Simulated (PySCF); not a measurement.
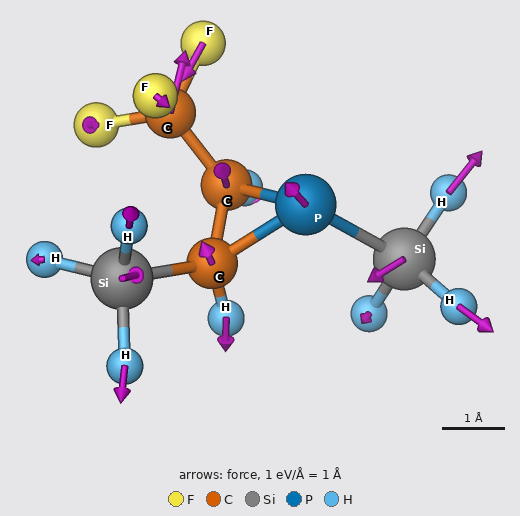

Starting geometry of C3H8F3PSi2 with the computed forces as purple arrows. A ball-and-stick model, seen at a tilt.

The start comes from GFN2-xTB. Its atoms were then displaced at random by about 0.01 Å.

All numbers below come from PySCF 2.14.0, density-fitted response routines, PBE0-D3(BJ)/def2-SVP geometry optimisation, gas phase. 

Q: What follows when this structure is relaxed?

A: It isn't relaxed: the largest force vector, on a C atom, is 1.15 eV/Å. The final displacements have little in common with the starting forces (cosine between the two patterns 0.08). An H atom moves most after the best rigid fit: 0.46 Å. Largest moves by element: H 0.46 Å, F 0.37 Å, C 0.13 Å, Si 0.12 Å, P 0.09 Å. Some distances before and after: H–Si 1.448 → 1.494 Å, P–Si 2.226 → 2.271 Å, C–F 1.356 → 1.332 Å, C–H 1.072 → 1.096 Å. Bond angles that change, for instance: C–C–Si 123.1° → 126.7°, C–C–H 119.5° → 116.3°, C–C–P 116.1° → 119.2°. After 11 geometry steps the energy has fallen by 4.15 kcal/mol.

Run time: the PBE0-D3(BJ)/def2-SVP geometry optimisation behind this (17 atoms in its input) needed 3.3 min of wall time on one thread of Arm Neoverse V2, with a peak memory of 0.87 GiB. The host was shared with other jobs, which can slow a run.
